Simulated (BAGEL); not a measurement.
**triplet CH7BSi2 at 3 levels**

We compute a comparison of 3 runs (UHF/STO-3G, UHF/3-21G, ROHF/6-31G*) of triplet CH7BSi2. 

Program for the calculation: BAGEL 1.2.2.

1 further run of the same task is left out (set aside as unsound or not needed).

### Step 1. The system as given

CH7BSi2 has 11 atoms, charge 0, and is taken as a triplet. As SMILES of the parent species, `CB1[SiH2][SiH2]1`. Geometry: relaxed at PBE0-D4/def2-TZVP. That shape belongs to the parent species and isn't relaxed for this state.

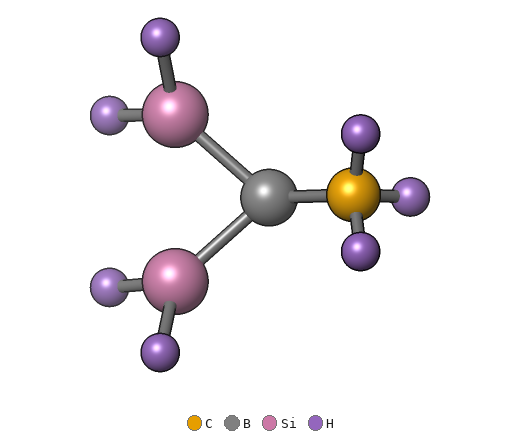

The structure, seen from a chosen angle (carbon amber, boron grey, silicon pink, hydrogen purple).

### Step 2. The energy at UHF/STO-3G (density fitting with cc-pvqz-jkfit) (run 1)

Contents of input.json:

```json
{ "bagel" : [

{
  "title" : "molecule",
  "basis" : "sto-3g",
  "df_basis" : "cc-pvqz-jkfit",
  "angstrom" : "true",
  "geometry" : [
    { "atom" : "C", "xyz" : [      -0.263900,       1.793500,       0.099500 ] },
    { "atom" : "B", "xyz" : [      -0.450600,       0.243000,      -0.016600 ] },
    { "atom" : "Si", "xyz" : [       0.018800,      -1.148600,       1.199400 ] },
    { "atom" : "Si", "xyz" : [       0.210300,      -0.982900,      -1.318800 ] },
    { "atom" : "H", "xyz" : [       0.165600,       2.121800,       1.048800 ] },
    { "atom" : "H", "xyz" : [      -1.271300,       2.229100,       0.051100 ] },
    { "atom" : "H", "xyz" : [       0.301000,       2.238000,      -0.723000 ] },
    { "atom" : "H", "xyz" : [      -0.479200,      -2.541300,       1.107000 ] },
    { "atom" : "H", "xyz" : [       0.876900,      -0.975400,       2.403900 ] },
    { "atom" : "H", "xyz" : [       1.239000,      -0.662800,      -2.346600 ] },
    { "atom" : "H", "xyz" : [      -0.281200,      -2.371200,      -1.484200 ] }
  ]
},

{
  "title" : "uhf",
  "nopen" : 2
},

{
  "title" : "print",
  "file" : "orbitals.molden",
  "orbitals" : "true"
}

]}
```

The run is started by

```
$ BAGEL_NUM_THREADS=1 BAGEL input.json > input.out
```

What it wrote:

```text
* using 1 threads per process

  ===============================================================
  ===============================================================

  *** Geometry ***

  { "atom" : "C", "xyz" : [     -0.498699,      3.389224,      0.188028 ] },
  { "atom" : "B", "xyz" : [     -0.851511,      0.459203,     -0.031369 ] },
  { "atom" : "Si", "xyz" : [      0.035527,     -2.170539,      2.266538 ] },
[... 7 lines of this table left out ...]
  { "atom" : "H", "xyz" : [     -0.531391,     -4.480919,     -2.804732 ] },

  Number of auxiliary basis functions:      865

  Since a DF basis is specified, we compute 2- and 3-index integrals:
    o Being stored without compression. Storage requirement is 0.008 GB

  Number of basis functions:       35
  Number of electrons      :       46

    * METHOD: MOLECULE                             0.54

  *** Open-shell HF ***

  === Nuclear Repulsion ===
   181.4764284282

      * DIIS with orbital gradients will be used.

  === UHF iteration (sto-3g) ===
      0       -636.76773114          0.01724559           0.08
      1       -636.82534321          0.00465555           0.08
      2       -636.83187056          0.00173585           0.08
[... 14 lines of this table left out ...]
     17       -636.83380865          0.00000001           0.08
    * SCF iteration converged.

    * S^2 (UHF) is 2.0449

    * Permanent dipole moment:
           (   -0.468197,     1.045974,     0.034888) a.u.

    * METHOD: UHF                                  1.49

    * METHOD: PRINT                                0.00

  ===============================================================
```

Run time: 2.3 s. Hardware: 1 thread of Intel Xeon 6975P-C (Granite Rapids), shared host; peak memory 0.095 GiB.

### Step 3. A single-point energy at UHF/3-21G (density fitting with cc-pvqz-jkfit) (run 2)

Contents of job.json:

```json
{ "bagel" : [

{
  "title" : "molecule",
  "basis" : "3-21g",
  "df_basis" : "cc-pvqz-jkfit",
  "angstrom" : "true",
  "geometry" : [
    { "atom" : "C", "xyz" : [   -0.263900,    1.793500,    0.099500 ] },
    { "atom" : "B", "xyz" : [   -0.450600,    0.243000,   -0.016600 ] },
    { "atom" : "Si", "xyz" : [    0.018800,   -1.148600,    1.199400 ] },
    { "atom" : "Si", "xyz" : [    0.210300,   -0.982900,   -1.318800 ] },
    { "atom" : "H", "xyz" : [    0.165600,    2.121800,    1.048800 ] },
    { "atom" : "H", "xyz" : [   -1.271300,    2.229100,    0.051100 ] },
    { "atom" : "H", "xyz" : [    0.301000,    2.238000,   -0.723000 ] },
    { "atom" : "H", "xyz" : [   -0.479200,   -2.541300,    1.107000 ] },
    { "atom" : "H", "xyz" : [    0.876900,   -0.975400,    2.403900 ] },
    { "atom" : "H", "xyz" : [    1.239000,   -0.662800,   -2.346600 ] },
    { "atom" : "H", "xyz" : [   -0.281200,   -2.371200,   -1.484200 ] }
  ]
},
{
  "title" : "uhf",
  "nopen" : 2
},
{
  "title" : "print",
  "file" : "orbitals.molden",
  "orbitals" : "true"
}

]}
```

The run is started by

```
$ BAGEL_NUM_THREADS=1 BAGEL job.json > job.out
```

What it wrote:

```text
* using 1 threads per process

  ===============================================================
  ===============================================================

  *** Geometry ***

  { "atom" : "C", "xyz" : [     -0.498699,      3.389224,      0.188028 ] },
  { "atom" : "B", "xyz" : [     -0.851511,      0.459203,     -0.031369 ] },
  { "atom" : "Si", "xyz" : [      0.035527,     -2.170539,      2.266538 ] },
[... 7 lines of this table left out ...]
  { "atom" : "H", "xyz" : [     -0.531391,     -4.480919,     -2.804732 ] },

  Number of auxiliary basis functions:      865

  Since a DF basis is specified, we compute 2- and 3-index integrals:
    o Being stored without compression. Storage requirement is 0.023 GB

  Number of basis functions:       58
  Number of electrons      :       46

    * METHOD: MOLECULE                             0.54

  *** Open-shell HF ***

  === Nuclear Repulsion ===
   181.4764284282

      * DIIS with orbital gradients will be used.

  === UHF iteration (3-21g) ===
      0       -640.77253628          0.02946736           0.15
      1       -640.85129907          0.01004758           0.14
      2       -640.86217161          0.00499476           0.15
[... 19 lines of this table left out ...]
     22       -640.86542147          0.00000001           0.13
    * SCF iteration converged.

    * S^2 (UHF) is 2.0275

    * Permanent dipole moment:
           (   -0.270948,     0.525052,     0.016256) a.u.

    * METHOD: UHF                                  3.47

    * METHOD: PRINT                                0.00

  ===============================================================
```

Wall time 4.5 s (1 thread of Intel Xeon 6975P-C (Granite Rapids), shared host); peak memory 0.14 GiB.

### Step 4. The energy at ROHF/6-31G(d) (density fitting with cc-pvqz-jkfit, spherical functions) (run 3)

Contents of job.json:

```json
{ "bagel": [

{
  "title": "molecule",
  "basis": "6-31gs.json",
  "df_basis": "cc-pvqz-jkfit",
  "angstrom": true,
  "geometry": [
    { "atom": "C", "xyz": [   -0.263900,    1.793500,    0.099500 ] },
    { "atom": "B", "xyz": [   -0.450600,    0.243000,   -0.016600 ] },
    { "atom": "Si", "xyz": [    0.018800,   -1.148600,    1.199400 ] },
    { "atom": "Si", "xyz": [    0.210300,   -0.982900,   -1.318800 ] },
    { "atom": "H", "xyz": [    0.165600,    2.121800,    1.048800 ] },
    { "atom": "H", "xyz": [   -1.271300,    2.229100,    0.051100 ] },
    { "atom": "H", "xyz": [    0.301000,    2.238000,   -0.723000 ] },
    { "atom": "H", "xyz": [   -0.479200,   -2.541300,    1.107000 ] },
    { "atom": "H", "xyz": [    0.876900,   -0.975400,    2.403900 ] },
    { "atom": "H", "xyz": [    1.239000,   -0.662800,   -2.346600 ] },
    { "atom": "H", "xyz": [   -0.281200,   -2.371200,   -1.484200 ] }
  ]
},
{ "title": "rohf", "nopen": 2 },
{ "title": "print", "file": "orbitals.molden", "orbitals": true }

]}
```

The basis set 6-31G* is read from a file made from the Basis Set Exchange's data (not shown).

The run is started by

```
$ BAGEL_NUM_THREADS=1 BAGEL job.json > job.out
```

What it wrote:

```text
* using 1 threads per process

  ===============================================================
  ===============================================================

  *** Geometry ***

  { "atom" : "C", "xyz" : [     -0.498699,      3.389224,      0.188028 ] },
  { "atom" : "B", "xyz" : [     -0.851511,      0.459203,     -0.031369 ] },
  { "atom" : "Si", "xyz" : [      0.035527,     -2.170539,      2.266538 ] },
[... 7 lines of this table left out ...]
  { "atom" : "H", "xyz" : [     -0.531391,     -4.480919,     -2.804732 ] },

  Number of auxiliary basis functions:      865

  Since a DF basis is specified, we compute 2- and 3-index integrals:
    o Being stored without compression. Storage requirement is 0.042 GB

  Number of basis functions:       78
  Number of electrons      :       46

    * METHOD: MOLECULE                             0.64

  *** Open-shell HF ***

  === Nuclear Repulsion ===
   181.4764284282

      * DIIS with orbital gradients will be used.

  === ROHF iteration (6-31gs.json) ===
      0       -644.12894193          0.02904456           0.22
      1       -644.23897141          0.01243047           0.21
      2       -644.25885422          0.00614837           0.21
[... 19 lines of this table left out ...]
     22       -644.26496501          0.00000001           0.20
    * SCF iteration converged.

    * S^2 (ROHF) is 2.0000

    * Permanent dipole moment:
           (   -0.110440,     0.415296,     0.020672) a.u.

    * METHOD: ROHF                                 5.05

    * METHOD: PRINT                                0.01

  ===============================================================
```

Run time: 6 s. Hardware: 1 thread of Intel Xeon 6975P-C (Granite Rapids), shared host; peak memory 0.18 GiB.

### Step 5. The series

```csv
run,level,energy (Eh),dipole moment (D),⟨S²⟩,wall time
1,UHF/STO-3G (density fitting with cc-pvqz-jkfit),-636.833809,2.91,2.045,2.3 s
2,UHF/3-21G (density fitting with cc-pvqz-jkfit),-640.865421,1.50,2.027,4.5 s
3,"ROHF/6-31G* (density fitting with cc-pvqz-jkfit, spherical functions)",-644.264965,1.09,2.000,6 s
```

### Step 6. Results

```
            quantity          value
 run 3: total energy  -644.26497 Eh
run 3: dipole moment         1.09 D
         run 3: ⟨S²⟩          2.000
```

In words: The dipole moment (its size) runs from 1.09 D (ROHF/6-31G*) to 2.91 D (UHF/STO-3G). The two ends differ in method and basis. In run 1 the basis is minimal, so the values are rough. All runs together took 13 s, the longest 6 s.
